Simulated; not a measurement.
Geometry relaxation of C$_{6}$H$_{15}$B (part 1 of 2)

C$_{6}$H$_{15}$B, computed with HF/3-21G, RHF.

The geometry comes from this level: PBE0-D4/def2-TZVP. Figures and captions count atoms from 1; the log counts them from 0 in places.

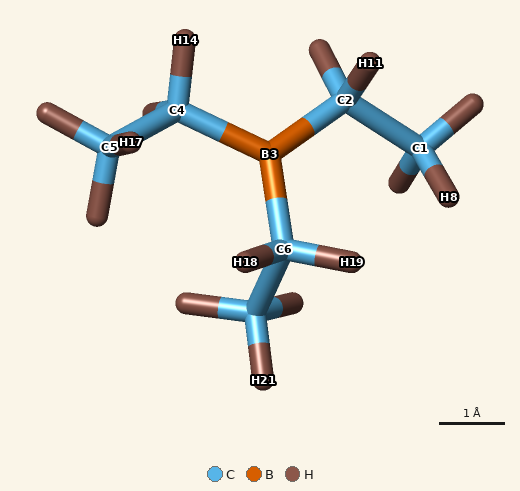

The input geometry (stick view, seen at a tilt; atoms are numbered from 1 in the order of the input). Bond lengths as drawn: B–C 1.57 Å, C–C 1.52 to 1.54 Å and C–H 1.09 to 1.11 Å.

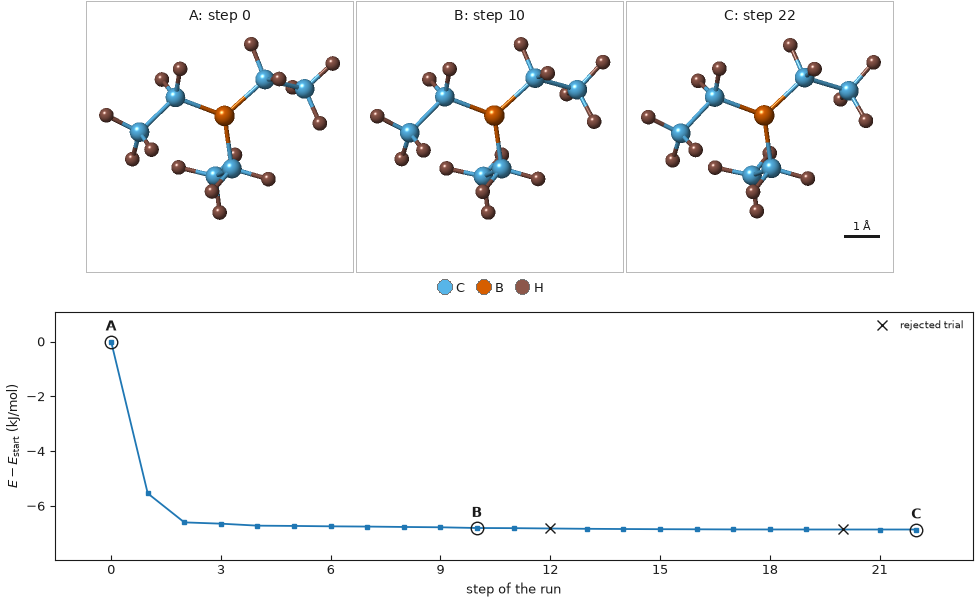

Frames of the relaxation (ball-and-stick view, seen at a tilt) above the curves, on which the letters mark them (the first geometry is step 0 here and step 1 in the log).

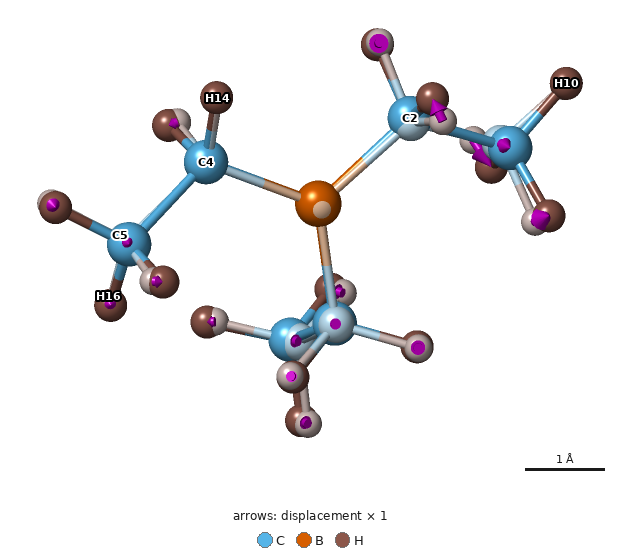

Start (faint) and end (solid) with the displacements as pink arrows, at true length (ball-and-stick view, seen at a tilt). The two geometries are laid on each other by the best rigid fit. The energy falls by 6.86 kJ/mol in 22 geometry steps. The largest force component goes from 0.86 to 0.0013 eV/Å. The line search rejected the trial steps at points 12, 20 (counted from 0) and went back. The atom that moves furthest after the best rigid fit is H8 (0.47 Å). Largest moves by element: H 0.47 Å, C 0.20 Å, B 0.05 Å. Among the contacts that change: C6–C7 1.538 → 1.567 Å, B3–C4 1.573 → 1.596 Å, C1–C2 1.524 → 1.546 Å, B3–C6 1.573 → 1.589 Å. Among the angles that change: B3–C2–H11 102.1° → 106.1°, B3–C4–H13 103.9° → 106.4°. (Atoms are counted from 1 in the order of the input.)

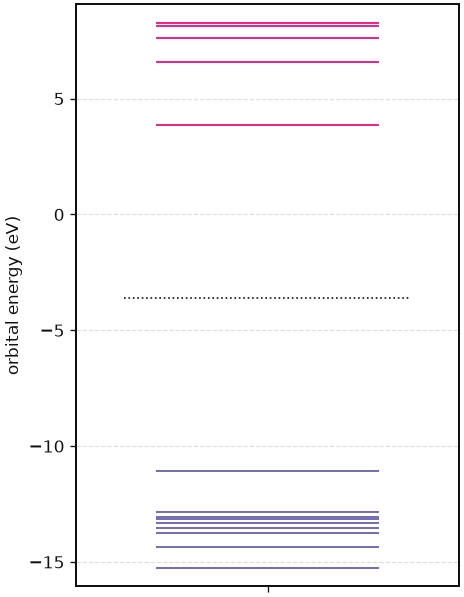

Orbital energies near the frontier; the dotted line parts filled from empty levels, and levels within 0.02 eV of each other stand side by side. Highest filled −11.06 eV, lowest empty 3.86 eV, 14.92 eV apart.

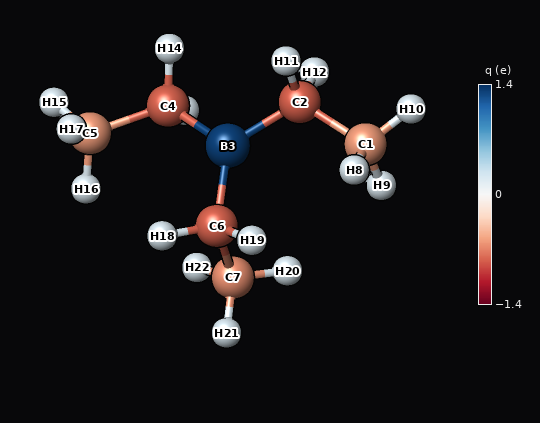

Mulliken charges, as the colour of each atom (ball-and-stick view, seen at a tilt; atoms are numbered from 1 in the order of the input). By element: C −0.82 to −0.59, B +1.29 and H +0.19 to +0.21 e.

These pictures come from the run below.

**Input file**
```yaml
crystal:
  periodic: [false, false, false]
  atoms:
    - {symbol: C, position_ang: [-0.873420, -2.126590, -1.404660]}
    - {symbol: C, position_ang: [-0.260370, -0.749010, -1.624670]}
    - {symbol: B, position_ang: [0.212770, 0.082420, -0.377120]}
    - {symbol: C, position_ang: [0.214940, 1.650390, -0.507380]}
    - {symbol: C, position_ang: [1.018640, 2.469940, 0.492670]}
    - {symbol: C, position_ang: [0.623380, -0.617940, 0.969640]}
    - {symbol: C, position_ang: [-0.592860, -0.600330, 1.911370]}
    - {symbol: H, position_ang: [-0.232820, -2.760730, -0.787180]}
    - {symbol: H, position_ang: [-1.839780, -2.054050, -0.898660]}
    - {symbol: H, position_ang: [-1.042210, -2.653110, -2.347400]}
    - {symbol: H, position_ang: [0.678100, -0.861380, -2.198260]}
    - {symbol: H, position_ang: [-0.897730, -0.143500, -2.280320]}
    - {symbol: H, position_ang: [-0.852160, 1.923550, -0.438870]}
    - {symbol: H, position_ang: [0.477270, 1.928370, -1.536770]}
    - {symbol: H, position_ang: [0.905070, 3.544520, 0.327830]}
    - {symbol: H, position_ang: [0.711400, 2.263920, 1.521200]}
    - {symbol: H, position_ang: [2.086020, 2.242010, 0.426060]}
    - {symbol: H, position_ang: [1.450860, -0.094440, 1.459600]}
    - {symbol: H, position_ang: [0.939100, -1.655440, 0.823090]}
    - {symbol: H, position_ang: [-1.442310, -1.136870, 1.480690]}
    - {symbol: H, position_ang: [-0.360230, -1.072380, 2.868830]}
    - {symbol: H, position_ang: [-0.923660, 0.420670, 2.120310]}
basis:
  gaussian: {orbitals: 3-21G.json}
hamiltonian: {xc: hf}
relax: {f_tol: 0.002}
output: {orbitals: {seedname: orbitals}}
```

Launch command:
```bash
dft run input.yaml --threads 1 --pin off --max-ram 3480MiB --events-out events.jsonl --progress --plain --runs-dir runs
```

**Output**
```
The last accepted step is kept in runs//last_step.txt (removed where the run ends without a failure and the disk answers)
Functional definition: HF
  name "HF"
  exchange = exact_x
  correlation = 0
1295 factors; integrals over basis functions are off by at most 4.9e-4 eV
mean field evaluation 1: about -7050.2103 eV, gradient 3.3e1 eV
mean field evaluation 2: about -7050.1910 eV, gradient 3.3e1 eV
mean field evaluation 4: about -7053.2174 eV, gradient 2.9e0 eV
mean field evaluation 8: about -7053.2420 eV, gradient 1.1e-2 eV
mean field -7053.24201173 eV, -259.2018630721 hartree, gradient 1.8e-5 eV, S^2 0.000000; 0 other end points of the search recorded, 0 dependent functions left out
the calculation of the forces begins
reference -7053.24201173 eV, -259.2018630721 hartree; 28, 28 occupied and 65, 65 virtual orbitals, 1295 factors
relax step   1: F+E_penalty+E_count = -7053.24201173 eV  Δ(F+E_penalty+E_count) = +0.000e0 eV  max|allowed force component| = 8.617e-1 eV/Å  Δτ_max = 0.0000 Å  (28 SCF iters, accepted)
these checks for a lower state are left out or cut short: starts, cluster_reference, orbital_swaps, neighbouring_geometries, increment
1295 factors; integrals over basis functions are off by at most 5.0e-4 eV
mean field -7053.29943242 eV, -259.2039732435 hartree, gradient 6.6e-5 eV, S^2 0.000000; 0 other end points of the search recorded, 0 dependent functions left out
[... from here on the field's lines of each further geometry are left out, up to the last ...]
relax step   2: F+E_penalty+E_count = -7053.29943242 eV  Δ(F+E_penalty+E_count) = -5.742e-2 eV  max|allowed force component| = 3.939e-1 eV/Å  Δτ_max = 0.0516 Å  (23 SCF iters, accepted)
relax step   3: F+E_penalty+E_count = -7053.31041071 eV  Δ(F+E_penalty+E_count) = -1.098e-2 eV  max|allowed force component| = 1.484e-1 eV/Å  Δτ_max = 0.0328 Å  (22 SCF iters, accepted)
relax step   4: F+E_penalty+E_count = -7053.31089786 eV  Δ(F+E_penalty+E_count) = -4.871e-4 eV  max|allowed force component| = 1.270e-1 eV/Å  Δτ_max = 0.0153 Å  (23 SCF iters, accepted)
relax step   5: F+E_penalty+E_count = -7053.31165149 eV  Δ(F+E_penalty+E_count) = -7.536e-4 eV  max|allowed force component| = 2.279e-2 eV/Å  Δτ_max = 0.0292 Å  (22 SCF iters, accepted)
relax step   6: F+E_penalty+E_count = -7053.31175788 eV  Δ(F+E_penalty+E_count) = -1.064e-4 eV  max|allowed force component| = 6.185e-3 eV/Å  Δτ_max = 0.0140 Å  (22 SCF iters, accepted)
relax step   7: F+E_penalty+E_count = -7053.31190548 eV  Δ(F+E_penalty+E_count) = -1.476e-4 eV  max|allowed force component| = 2.164e-2 eV/Å  Δτ_max = 0.0432 Å  (22 SCF iters, accepted)
relax step   8: F+E_penalty+E_count = -7053.31199678 eV  Δ(F+E_penalty+E_count) = -9.130e-5 eV  max|allowed force component| = 2.145e-2 eV/Å  Δτ_max = 0.0242 Å  (22 SCF iters, accepted)
relax step   9: F+E_penalty+E_count = -7053.31214811 eV  Δ(F+E_penalty+E_count) = -1.513e-4 eV  max|allowed force component| = 5.134e-2 eV/Å  Δτ_max = 0.0671 Å  (21 SCF iters, accepted)
relax step  10: F+E_penalty+E_count = -7053.31226822 eV  Δ(F+E_penalty+E_count) = -1.201e-4 eV  max|allowed force component| = 3.974e-2 eV/Å  Δτ_max = 0.0056 Å  (23 SCF iters, accepted)
relax step  11: F+E_penalty+E_count = -7053.31254013 eV  Δ(F+E_penalty+E_count) = -2.719e-4 eV  max|allowed force component| = 1.655e-2 eV/Å  Δτ_max = 0.0308 Å  (22 SCF iters, accepted)
relax step  12: F+E_penalty+E_count = -7053.31259512 eV  Δ(F+E_penalty+E_count) = -5.498e-5 eV  max|allowed force component| = 7.346e-2 eV/Å  Δτ_max = 0.0643 Å  (21 SCF iters, accepted)
relax step  13: F+E_penalty+E_count = -7053.31240192 eV  Δ(F+E_penalty+E_count) = +1.932e-4 eV  max|allowed force component| = 6.809e-2 eV/Å  Δτ_max = 0.0665 Å  (21 SCF iters, rejected (line search))
relax step  14: F+E_penalty+E_count = -7053.31284162 eV  Δ(F+E_penalty+E_count) = -2.465e-4 eV  max|allowed force component| = 1.946e-2 eV/Å  Δτ_max = 0.0130 Å  (22 SCF iters, accepted)
relax step  15: F+E_penalty+E_count = -7053.31292478 eV  Δ(F+E_penalty+E_count) = -8.317e-5 eV  max|allowed force component| = 1.411e-2 eV/Å  Δτ_max = 0.0307 Å  (22 SCF iters, accepted)
relax step  16: F+E_penalty+E_count = -7053.31298789 eV  Δ(F+E_penalty+E_count) = -6.311e-5 eV  max|allowed force component| = 1.873e-2 eV/Å  Δτ_max = 0.0373 Å  (22 SCF iters, accepted)
relax step  17: F+E_penalty+E_count = -7053.31302950 eV  Δ(F+E_penalty+E_count) = -4.161e-5 eV  max|allowed force component| = 1.519e-2 eV/Å  Δτ_max = 0.0109 Å  (23 SCF iters, accepted)
relax step  18: F+E_penalty+E_count = -7053.31308014 eV  Δ(F+E_penalty+E_count) = -5.064e-5 eV  max|allowed force component| = 5.485e-3 eV/Å  Δτ_max = 0.0195 Å  (22 SCF iters, accepted)
relax step  19: F+E_penalty+E_count = -7053.31309314 eV  Δ(F+E_penalty+E_count) = -1.300e-5 eV  max|allowed force component| = 2.466e-3 eV/Å  Δτ_max = 0.0130 Å  (22 SCF iters, accepted)
relax step  20: F+E_penalty+E_count = -7053.31310300 eV  Δ(F+E_penalty+E_count) = -9.860e-6 eV  max|allowed force component| = 4.432e-3 eV/Å  Δτ_max = 0.0134 Å  (22 SCF iters, accepted)
relax step  21: F+E_penalty+E_count = -7053.31309034 eV  Δ(F+E_penalty+E_count) = +1.266e-5 eV  max|allowed force component| = 2.286e-2 eV/Å  Δτ_max = 0.0163 Å  (22 SCF iters, rejected (line search))
relax step  22: F+E_penalty+E_count = -7053.31310798 eV  Δ(F+E_penalty+E_count) = -4.980e-6 eV  max|allowed force component| = 2.380e-3 eV/Å  Δτ_max = 0.0080 Å  (23 SCF iters, accepted)
the calculation of the forces begins
reference -7053.31310864 eV, -259.2044758350 hartree; 28, 28 occupied and 65, 65 virtual orbitals, 1295 factors
```

Time and hardware: the run behind this (22 atoms in its input) took 63 s (wall time) on one thread of Arm Neoverse V1. The host was shared, and the program was a development build.
